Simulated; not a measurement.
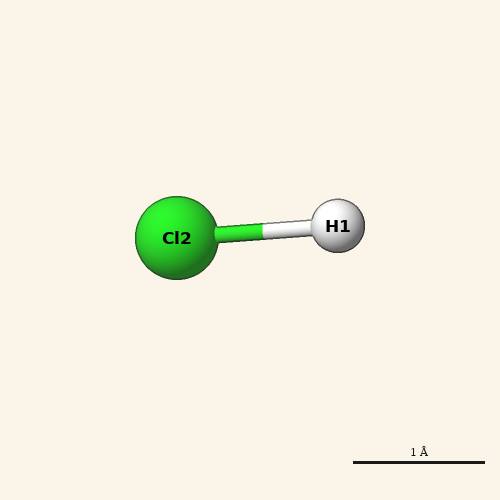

The atoms are numbered. The computed structure is the end point of a PBE0-D4/def2-TZVP optimisation.

Give the bond lengths.

```
  bond  length (Å)
H1–Cl2       1.279
```

Run time: the PBE0-D4/def2-TZVP relaxation behind this (2 atoms in its input) took 1.1 s of wall time on 4 threads of AMD EPYC 7R13. The host was shared, so the time is rough. The program was a development build.
